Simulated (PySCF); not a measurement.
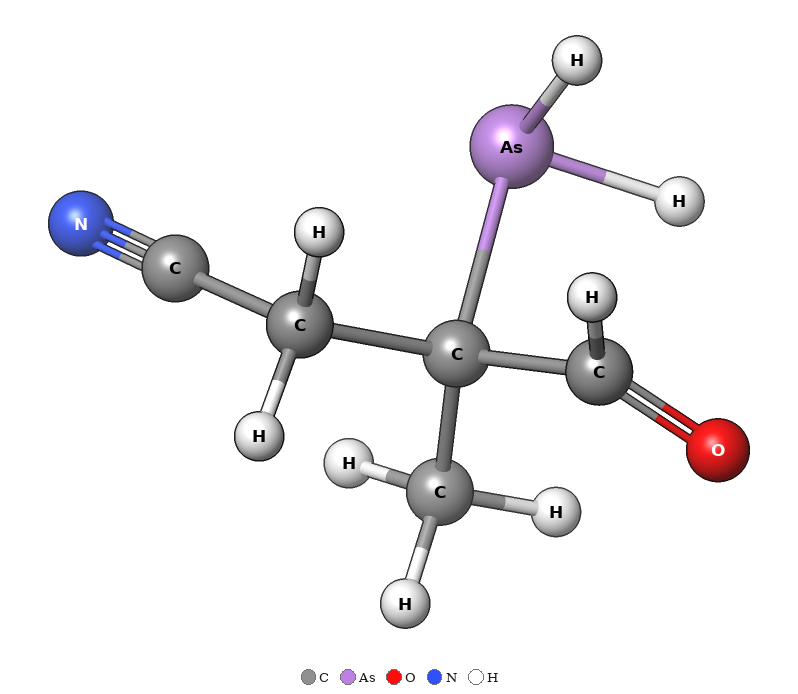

The computed structure is the end point of a GFN2-xTB optimisation. No frequency run is at hand to confirm it as a minimum. Properties computed with ωB97X-D/def2-SVPD, gas phase (PySCF 2.14.0). Excitations: vertical, linear response.

What is the brightest of the 8 lowest singlets?

Answer. 5.92 eV.

Estimate the dipole moment.

Answer. 2.05 D.

Estimate the HOMO energy (Kohn–Sham orbital).

Answer. −9.51 eV.

Give the mean static polarisability at this level.

Answer. 95.3 bohr³.

The geometry is semi-empirical. Around As such bond lengths and angles can be off by a tenth of an ångström or more and by several degrees, and values that hang on the shape move with them.

A run of the TDDFT wB97X-D/def2-SVPD calculation behind this (16 atoms in its input) needed 82 s of wall time on one thread of Intel Xeon, with a peak memory of 1.1 GiB. The host was shared, so the time is rough.
